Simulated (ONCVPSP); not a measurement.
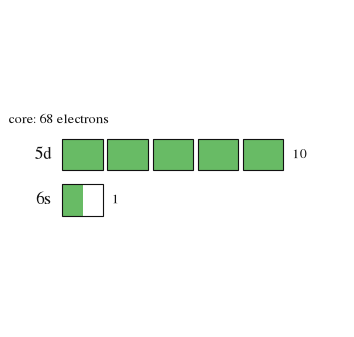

*The valence shells of the reference configuration: a box for each of the 2l + 1 orbitals, shaded by the share of the shell that is filled, with the electron count at the right.*

Hg: pseudopotential generation

System: mercury (Hg, Z = 80), core [Xe] 4f14, reference valence 5d10 6s1 (an ion of charge +1), valence charge 12.
Method: ONCV potential, PBEsol, fully relativistic, made with ONCVPSP 4.0.1.

**Input file**
```
# ATOM AND REFERENCE CONFIGURATION
# atsym  z   nc   nv     iexc    psfile
  Hg 80.00   12    2  -116133      upf
#
#   n    l    f
    1    0    2.00
    2    0    2.00
    2    1    6.00
    3    0    2.00
    3    1    6.00
    3    2   10.00
    4    0    2.00
    4    1    6.00
    4    2   10.00
    4    3   14.00
    5    0    2.00
    5    1    6.00
    5    2   10.00
    6    0    1.00
#
# PSEUDOPOTENTIAL AND OPTIMIZATION
# lmax
    3
#
#   l,   rc,      ep,       ncon, nbas, qcut
    0    2.30    0.00    5    8    3.50
    1    2.50    0.25    4    6    3.20
    2    2.05    0.00    3    7    7.50
    3    2.05    0.07    4    7    6.30
#
# LOCAL POTENTIAL
# lloc, lpopt,  rc(5),   dvloc0
    4    5    1.45    4.00
#
# VANDERBILT-KLEINMAN-BYLANDER PROJECTORs
# l, nproj, debl
    0    2    0.80
    1    1    0.90
    2    3    1.40
    3    1    1.50
#
# MODEL CORE CHARGE
# icmod, fcfact, rcfact
    1    0.50    0.00
#
# LOG DERIVATIVE ANALYSIS
# epsh1, epsh2, depsh
   -2.00    5.00    0.02
#
# OUTPUT GRID
# rlmax, drl
    6.00    0.01
#
# TEST CONFIGURATIONS
# ncnf
    4
# nvcnf
#   n    l    f
    2
    5    2   10.00
    6    0    2.00
#
    2
    5    2   10.00
    6    0    0.00
#
    2
    5    2    9.00
    6    0    0.00
#
    3
    5    2   10.00
    6    0    1.00
    6    1    1.00
#
```

Hardware: 1 CPU thread, shared host.

Launched with:
```bash
oncvpspr.x < Hg.dat > Hg.out
```

**The program's output (extracts)**
```
ONCVPSP  (Optimized Norm-Conservinng Vanderbilt PSeudopotential)
relativistic version 4.0.1

#   n    l    f        energy (Ha)
    1    0    2.00    -3.0512378D+03
    2    0    2.00    -5.4060788D+02
    2    1    6.00    -4.4709929D+02    -5.1865109D+02
    3    0    2.00    -1.2851874D+02
    3    1    6.00    -1.0279660D+02    -1.1864399D+02
    3    2   10.00    -8.3074522D+01    -8.6470359D+01
    4    0    2.00    -2.8502550D+01
    4    1    6.00    -2.0443143D+01    -2.4273258D+01
    4    2   10.00    -1.2823759D+01    -1.3537682D+01
    4    3   14.00    -3.7803125D+00    -3.9344156D+00
    5    0    2.00    -4.6680956D+00
    5    1    6.00    -2.5989382D+00    -3.2724064D+00
    5    2   10.00    -6.6689570D-01    -7.3592127D-01
    6    0    1.00    -5.4272065D-01

Reference configufation results
  iterations    23
  all-electron total energy (Ha)   -1.96563664D+04

Begin loop to  construct optimized pseudo wave functions
and semi-local pseudopoentials for all angular momenta

   Wellstate for l =  0  n =  7 kap= -1
     eigenvalue =   0.2573
     asymptotic potential =   0.7573
     half-point radius =  4.5874

Calculating optimized projector #   1

 for l=   0

    Fraction of norm inside rc  0.457557
    Optimizing pswf for qcut=   3.50 a_B^-1,  ecut=   6.13 Ha
    Residual kinetic energy error=  3.88D-04 Ha
 ERROR pspot:  first pseudo wave function has node,          program will stop
 ERROR pspot: try changing psp parameters for this l
```

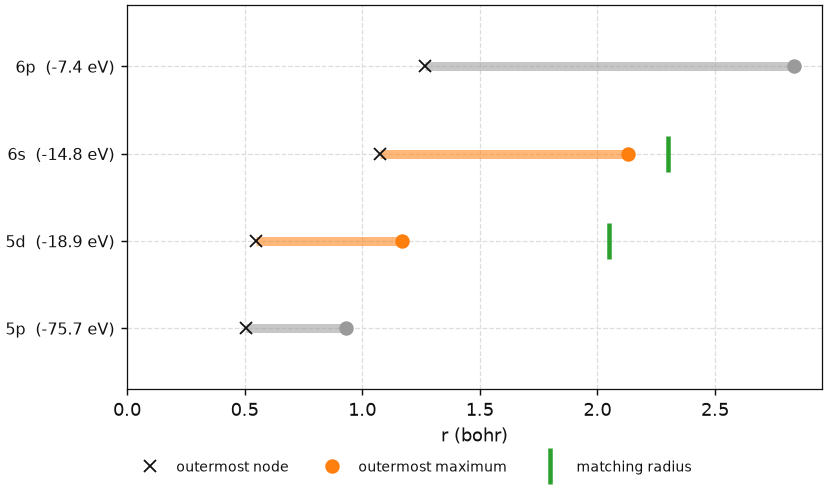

*Outer shells of the all-electron reference atom: each bar runs from the outermost node (or the nucleus) to the outermost maximum of u(r); the tick is the radius chosen for the pseudo-wave. Shells without a tick have no pseudo-wave of their own. Levels, nodes and maxima are from ld1.x, scalar-relativistic.*

- Radii against the shells: 5d: 2.05 bohr, outside the maximum; 6s: 2.30 bohr, outside the maximum.

**Outcome**

```tsv
quantity	value
outcome	ended with an error
```

**What went wrong**

The generator stopped with the message “ERROR pspot: first pseudo wave function has node, program will stop”. In words: the optimised pseudo-wave of the first projector has a node, so the radial equation cannot be inverted for a potential. It was at work on the s channel when it stopped.

Time and hardware: the ONCVPSP run behind this lasted 0.26 s of wall time on one thread (processor not recorded).
